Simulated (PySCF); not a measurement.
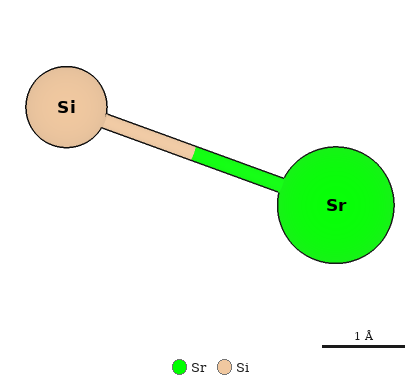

A diatomic species, drawn at its SCS-MP2/3-21G (ROHF) bond length. Charge +1, doublet. Singly occupied orbitals: π↑. Program: PySCF 2.14.0; non-relativistic.

Give the equilibrium distance, the harmonic wavenumber and the dissociation energy to ground-configuration atoms with BHandHLYP/3-21G (UKS); CCSD(T)/3-21G (ROHF); CCSD/3-21G (ROHF); LC-wPBE/3-21G (UKS); PBE/3-21G (UKS); SCS-MP2/3-21G (ROHF).

The species is SrSi(+).

| level | r_e (Å) | ω_e (cm⁻¹) | D_e (eV) |
| --- | --- | --- | --- |
| BHandHLYP/3-21G (UKS) | 3.549 | 136 | 0.64 |
| CCSD(T)/3-21G (ROHF) | 3.659 | 129 | 0.59 |
| CCSD/3-21G (ROHF) | 3.655 | 131 | 0.55 |
| LC-wPBE/3-21G (UKS) | 3.592 | 126 | 0.54 |
| PBE/3-21G (UKS) | 3.466 | 160 | 0.95 |
| SCS-MP2/3-21G (ROHF) | 3.562 | 155 | 0.21 |

The determinant isn't a pure spin state (⟨S²⟩ up to 1.42).
